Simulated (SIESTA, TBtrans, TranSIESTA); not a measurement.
# V chain with one Se atom in line: electron transport, part 4 of 4

A study of how the conductance of V chain with one Se atom in line changes with the level of theory. The current runs along the third cell vector; the first and last atoms are layers of the leads.

SIESTA 5.4.2, TranSIESTA 5.4.2 and TBtrans 5.4.2; PBE, numerical atomic orbitals (DZP), PseudoDojo norm-conserving files converted to PSML; other levels are named step by step (the session's first sound run).

So far, conductance (G₀): step 4 (transmission at zero bias, case PBE, DZP) 0.577; step 7 (transmission at zero bias, case two zetas on s and p semicore shells) 0.531; step 9 (T(E) at 0 V, case basis DZ) 1.27.

**11. Levels compared**

This step: transmission of one junction over levels of basis, functional and code, with cost (SIESTA post-processed).

The levels are set side by side. They share one geometry, unless a row names other leads, so they differ by the settings that each row names.

Times from shared hosts. Ladder, by row:

| level | program | T at E_F, sum over listed spins | conductance (G0) | r.m.s. of T(E) from the first row | core-minutes, all zero-bias steps |
| --- | --- | --- | --- | --- | --- |
| PBE, DZP | TBtrans | 1.153 | 0.5774 | 0 | 5.22 |
| two zetas on s and p semicore shells | TBtrans | 1.06 | 0.5308 | 0.2175 | 6.17 |
| basis DZ | TBtrans | 2.543 | 1.272 | 1.09 | 3.05 |

1e-10 stands for smaller values and for energies where a level's lead has no channel. Transmission against energy, zero at the Fermi level:

| energy (eV) | PBE, DZP | two zetas on s and p semicore shells | basis DZ |
| --- | --- | --- | --- |
| -2.000 | 0.495 | 0.459 | 0.933 |
| -1.800 | 1.30 | 1.68 | 1.55 |
| -1.600 | 2.40 | 2.49 | 2.12 |
| -1.400 | 2.65 | 2.68 | 2.46 |
| -1.325 | 2.70 | 2.71 | 2.80 |
| -1.250 | 2.72 | 2.68 | 2.93 |
| -1.200 | 2.71 | 2.64 | 2.94 |
| -1.000 | 2.45 | 2.24 | 3.06 |
| -0.875 | 2.15 | 2.80 | 3.03 |
| -0.800 | 2.43 | 1.86 | 3.01 |
| -0.600 | 1.72 | 1.51 | 2.93 |
| -0.400 | 1.47 | 1.30 | 2.82 |
| -0.200 | 1.27 | 1.15 | 2.69 |
| 0.000 | 1.15 | 1.06 | 2.54 |
| 0.200 | 1.10 | 1.02 | 2.40 |
| 0.400 | 1.09 | 1.04 | 2.27 |
| 0.600 | 1.17 | 1.23 | 2.16 |
| 0.800 | 1.43 | 1.83 | 2.09 |
| 0.925 | 1.62 | 2.07 | 2.07 |
| 1.000 | 1.54 | 1.78 | 2.06 |
| 1.200 | 1.35 | 0.785 | 2.06 |
| 1.400 | 0.651 | 0.561 | 2.11 |
| 1.600 | 0.544 | 0.552 | 2.20 |
| 1.800 | 0.562 | 0.583 | 2.32 |
| 2.000 | 0.602 | 0.646 | 2.47 |

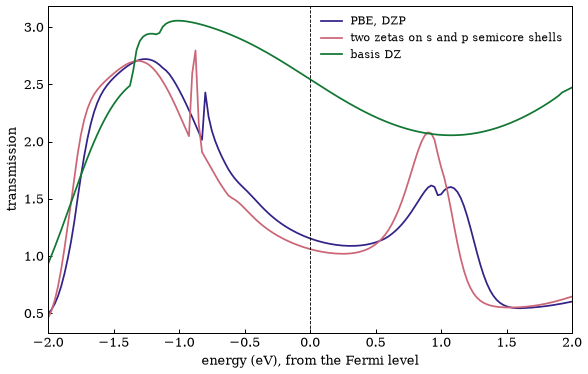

Transmission against energy.

**12. The junction at zero bias: circle = 10**

This step: PBE, numerical atomic orbitals (DZP), PseudoDojo norm-conserving files converted to PSML; open system by non-equilibrium Green functions (TranSIESTA 5.4.2).

Changed here: circle 10. The number of points on the complex contour sets how well the equilibrium density is summed.

File DEV.fdf:

```
SystemLabel DEV
NumberOfAtoms 13
NumberOfSpecies 2
%block ChemicalSpeciesLabel
  1 23 V
  2 34 Se
%endblock ChemicalSpeciesLabel
LatticeConstant 1.0 Ang
%block LatticeVectors
  9.000000 0.000000 0.000000
  0.000000 9.000000 0.000000
  0.000000 0.000000 28.534400
%endblock LatticeVectors
AtomicCoordinatesFormat Ang
%block AtomicCoordinatesAndAtomicSpecies
  4.500000 4.500000 1.100000 1
  4.500000 4.500000 3.300000 1
  4.500000 4.500000 5.500000 1
  4.500000 4.500000 7.700000 1
  4.500000 4.500000 9.900000 1
  4.500000 4.500000 12.100000 1
  4.500000 4.500000 14.267200 2
  4.500000 4.500000 16.434400 1
  4.500000 4.500000 18.634400 1
  4.500000 4.500000 20.834400 1
  4.500000 4.500000 23.034400 1
  4.500000 4.500000 25.234400 1
  4.500000 4.500000 27.434400 1
%endblock AtomicCoordinatesAndAtomicSpecies
%block DM.InitSpin
  1 2.00
  2 2.00
  3 2.00
  4 2.00
  5 2.00
  6 2.00
  8 2.00
  9 2.00
  10 2.00
  11 2.00
  12 2.00
  13 2.00
%endblock DM.InitSpin
XC.Functional GGA
XC.Authors PBE
PAO.BasisSize DZP
PAO.EnergyShift 0.01 Ry
PAO.SplitNorm 0.15
Mesh.Cutoff 300 Ry
ElectronicTemperature 300 K
Spin polarized
MaxSCFIterations 200
SCF.MustConverge true
SCF.DM.Tolerance 0.002
SCF.H.Tolerance 0.03 eV
TS.SCF.DM.Tolerance 0.0001
TS.SCF.H.Tolerance 2.205e-04 Ry
SCF.Mixer.Method Pulay
SCF.Mixer.Weight 0.05
SCF.Mixer.History 10
WriteMullikenPop 1
%block kgrid.MonkhorstPack
  1 0 0 0.0
  0 1 0 0.0
  0 0 6 0.0
%endblock kgrid.MonkhorstPack
%block TS.Elecs
  Left
  Right
%endblock TS.Elecs
%block TS.Elec.Left
  HS ELEC.TSHS
  DM-init bulk
  chemical-potential Left
  semi-inf-direction -A3
  electrode-position 1
  bulk true
  Eta 0.0001 eV
  Out-of-core true
  tbt.Out-of-core false
%endblock TS.Elec.Left
%block TS.Elec.Right
  HS ELEC.TSHS
  DM-init bulk
  chemical-potential Right
  semi-inf-direction +A3
  electrode-position end -1
  bulk true
  Eta 0.0001 eV
  Out-of-core true
  tbt.Out-of-core false
%endblock TS.Elec.Right
%block TS.ChemPots
  Left
  Right
%endblock TS.ChemPots
%block TS.ChemPot.Left
  mu V/2
  contour.eq
    begin
      C-Left
      T-Left
    end
%endblock TS.ChemPot.Left
%block TS.Contour.C-Left
  part circle
  from -90.0 eV + V/2 to -10 kT + V/2
  points 10
  method g-legendre
%endblock TS.Contour.C-Left
%block TS.Contour.T-Left
  part tail
  from prev to inf
  points 10
  method g-fermi
%endblock TS.Contour.T-Left
%block TS.ChemPot.Right
  mu -V/2
  contour.eq
    begin
      C-Right
      T-Right
    end
%endblock TS.ChemPot.Right
%block TS.Contour.C-Right
  part circle
  from -90.0 eV - V/2 to -10 kT - V/2
  points 10
  method g-legendre
%endblock TS.Contour.C-Right
%block TS.Contour.T-Right
  part tail
  from prev to inf
  points 10
  method g-fermi
%endblock TS.Contour.T-Right
TS.Elecs.Neglect.Principal true
TS.Contours.Eq.Pole 2.5 eV
%block TS.Contours.nEq
  neq
%endblock TS.Contours.nEq
%block TS.Contour.nEq.neq
  part line
  from -|V|/2 - 5 kT to |V|/2 + 5 kT
  delta 0.02 eV
  method mid-rule
%endblock TS.Contour.nEq.neq
SaveElectrostaticPotential true
DM.UseSaveDM true
SolutionMethod transiesta
TS.Voltage 0 eV
TS.SCF.dQ.Converge false
TS.Contours.nEq.Eta 0.005 eV
```

On the command line:

```sh
$ OMP_NUM_THREADS=1 mpirun -n 4 siesta DEV.fdf > dzp.v0.scf0.out
```

The log of the run:

```text
[...]
initatomlists: Number of atoms, orbitals, and projectors:     13   246   234
siesta: k-grid: Number of k-points = 4
ts: Voltage                                         =    0.0000 Volts
Attempting to read DM, EDM from TSDE file... Failed...
Attempting to read DM from file... Failed...
InitMesh: MESH = 96 x 96 x 300 = 2764800
[...]
iscf     Eharris(eV)        E_KS(eV)     FreeEng(eV)     dDmax    Ef(eV) dHmax(eV)
[...]
ts-scf:   31   -34189.334741   -34189.333863   -34189.333863  0.000327 -3.187319  0.006705
[...]
ts-q:    67.382    50.966     0.803    50.966     0.803 -0.456E-01  0.193E+02
ts-scf:   34   -34189.321130   -34189.324705   -34189.324705  0.000069 -3.187319  0.000791
[...]
SCF Convergence by DM+H criterion
max |DM_out - DM_in|         :     0.0000685323
max |H_out - H_in|      (eV) :     0.0007905391
     Q(TS) - Q(dev)          :    -0.0455819013
SCF cycle converged after 34 iterations
Total charge                  [Q]  :     95.63541     76.31901    171.95442
Excess charge                [dQ]  : -4.55819E-02
siesta:         Total =  -27332.381252
siesta:         Fermi =      -3.187319
dhscf: Vacuum level (max, mean) =    0.265596   -0.126171 eV
Job completed
```

Wall time 68 s (4 MPI ranks of Arm Neoverse V2, shared host); peak memory 1.2 GiB.

Mulliken moment by atom:

| atom | Mulliken moment (μB) |
| --- | --- |
| V1 | 1.63 |
| V2 | 1.63 |
| V3 | 1.62 |
| V4 | 1.46 |
| V5 | 0.23 |
| V6 | 3.15 |
| Se7 | -0.13 |
| V8 | 3.15 |
| V9 | 0.23 |
| V10 | 1.46 |
| V11 | 1.62 |
| V12 | 1.63 |
| V13 | 1.63 |

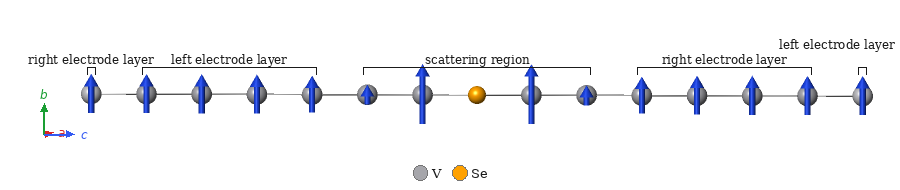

Mulliken moment as arrows, the longest 3.15 μB. Up and down stand for the sign. Arrows give size and sign along the axis of quantisation, drawn up and down the page. Each arrow also spans its atom, so small moments look longer than they are. Some periodic images of atoms are drawn too.

The open region is not held to a fixed charge; it ends 0.046 electron under neutrality, which can shift levels. The largest force on an atom between the electrode layers and over 3 Å from them is 4.5 eV/Å, so this geometry lies far from its minimum at this level.

**13. Transmission at zero bias: circle = 10**

This step: PBE, numerical atomic orbitals (DZP), PseudoDojo norm-conserving files converted to PSML; open system by non-equilibrium Green functions (TBtrans 5.4.2).

File TBT.fdf:

```
TS.Voltage 0 eV
%block TBT.k
  1 0 0 0.0
  0 1 0 0.0
  0 0 1 0.0
%endblock TBT.k
%block TBT.Contour.line
  from -2.0125 eV to 2.0125 eV
  delta 0.025 eV
  method mid-rule
%endblock TBT.Contour.line
TBT.T.Bulk true
TBT.DOS.Gf true
TBT.T.Eig 3
TBT.Elecs.Eta 0.0001 eV
TBT.DOS.A true
TBT.Current.Orb true
%include DEV.fdf
```

On the command line:

```sh
$ OMP_NUM_THREADS=1 mpirun -n 4 tbtrans TBT.fdf > dzp.v0.tbt0.out
```

The log of the run:

```text
[set-up: chosen lines alone; mixer, timer, moment and ruler lines and repeats of a warning are left out throughout]
                           *  WELCOME TO TBtrans  *
reinit: Reading from file TBT.fdf
reinit: System Label: DEV
tbt: Number of transport k-points = 1
tbt: Electronic temperature (reference)             =  300.0000 K
tbt: No applied bias
tbt:           >> Electrodes <<
tbt: >> Left
tbt:   Chemical shift                               =    0.000000 eV
tbt:   Electronic temperature                       =  300.000000 K
[...]
Left principal cell is perfect!
 Right principal cell is perfect!
Region (5): [A]-device
  [ 5 -- 9 ]
  [ 1 -- 4 ]
  [ 5 -- 8 ]
  [ 10 -- 13 ]
  [ 6 -- 9 ]
Region (2): [TRI] device region
tbt: [memory] sum of electrode and sparse: 1.208 MB
tbt: Estimated file size of DEV.TBT_UP.nc: 4.510 MB
[...]
Currents (ensure entire Fermi function window):
Left -> Right, V [V] / I [A]:  0.00000     V /  0.00000     A
Left -> Right, V [V] / P [W]:  0.00000     V /  0.00000     W
[...]
tbt: Estimated file size of DEV.TBT_DN.nc: 4.510 MB
[...]
Currents (ensure entire Fermi function window):
Left -> Right, V [V] / I [A]:  0.00000     V /  0.00000     A
Left -> Right, V [V] / P [W]:  0.00000     V /  0.00000     W
```

Wall time 4.2 s (4 MPI ranks); peak memory 0.23 GiB.

Each spin. The transmission by energy, zero at the Fermi level:

| energy (eV) | up | down |
| --- | --- | --- |
| -2.0000 | 0.387 | 0.102 |
| -1.7500 | 1.55 | 0.0736 |
| -1.5000 | 2.48 | 0.0570 |
| -1.2500 | 2.67 | 0.0448 |
| -1.0000 | 2.41 | 0.0504 |
| -0.8000 | 1.95 | 0.464 |
| -0.7500 | 1.84 | 0.268 |
| -0.5000 | 1.43 | 0.165 |
| -0.2500 | 1.16 | 0.161 |
| 0.0000 | 0.980 | 0.178 |
| 0.2500 | 0.876 | 0.220 |
| 0.5000 | 0.807 | 0.320 |
| 0.7500 | 0.756 | 0.602 |
| 1.0000 | 0.372 | 1.17 |
| 1.0750 | 0.359 | 1.23 |
| 1.2500 | 0.330 | 0.790 |
| 1.5000 | 0.295 | 0.268 |
| 1.7500 | 0.267 | 0.291 |
| 2.0000 | 0.250 | 0.355 |

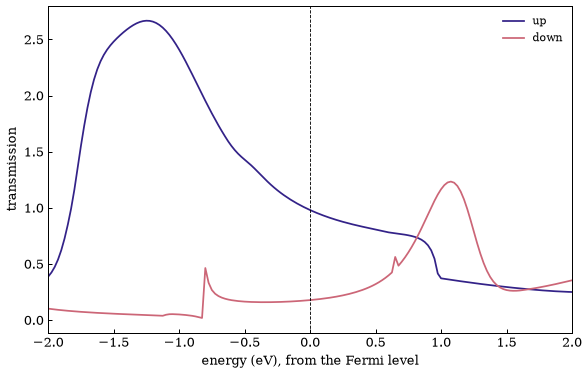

Transmission, plotted against energy.

The conductance is 0.580 G0, within 0.5 % of that of the case PBE, DZP. The largest eigenchannels at the Fermi level pass 0.58, 0.19, 0.19, 0.14, 0.020 and 0.020. By hand: Mott's formula S = −(π²k²T/3e) d ln T/dE has the factor 7.33 µV/K × eV at 300 K; T(−0.05 eV) = 1.182 and T(+0.05 eV) = 1.139 give a slope of -0.364 per eV and S ≈ 2.66 µV/K, against 2.68 from the full integral.

**14. Summary of results**

| Property | Result |
| --- | --- |
| conductance, PBE, DZP | 0.577 G₀ |
| conductance, two zetas on s and p semicore shells | 0.531 G₀ |
| conductance, basis DZ | 1.27 G₀ |
| conductance, circle 10, no harm here | 0.580 G₀ |

In words: The conductance is 0.577 G0 by PBE, DZP and spans 0.531 (two zetas on s and p semicore shells) to 1.27 G0 (basis DZ) over the 3 levels of the ladder counted here; side tests aren't counted. So the choice decides the result. In the case PBE, DZP the junction passes 12 % of what the lead's channels allow. Its spin polarisation (up − down)/(up + down) at the Fermi level is 69 %, and it runs from 67 to 72 % within 0.08 eV. Among rungs that give a conductance the cost spans 3.0 to 6.2 core-minutes on shared hosts, where costs within about 30 % count as alike and the number of cycles enters too; among the ladder's rungs the cheapest within 10 % of the conductance by PBE, DZP is PBE, DZP or two zetas on s or p semicore shells, a match at the Fermi level that need not hold over the whole curve. The geometry stands as built, unrelaxed; at zero bias the first case bears forces up to 4.6 eV/Å on atoms away from the electrode layers. The moments end in another state than in the first case for basis DZ (single atoms differ by up to 0.5 μB), so those values differ by magnetic state too. The leads are evenly spaced chains of single atoms, an idealisation: real ones can dimerise or buckle. Of the session's 17 records, 5 are not shown: repeated electrode runs and relaxations, cycles of the same form as earlier ones, some side tests of settings, or summaries that rest on unsound runs.

[Logs are printed without paths, hosts, clocks, repeated set-up lines and the standing remarks that a program may print on its own settings, such as how far it seeks lower states.]

[Hosts, paths, dates, database ids (printed as entryN), source tags and the programs' standing remarks are cut or masked in the printed files.]

[The hand estimate by Mott's formula is printed only where it lies within 25 % of the full integral.]
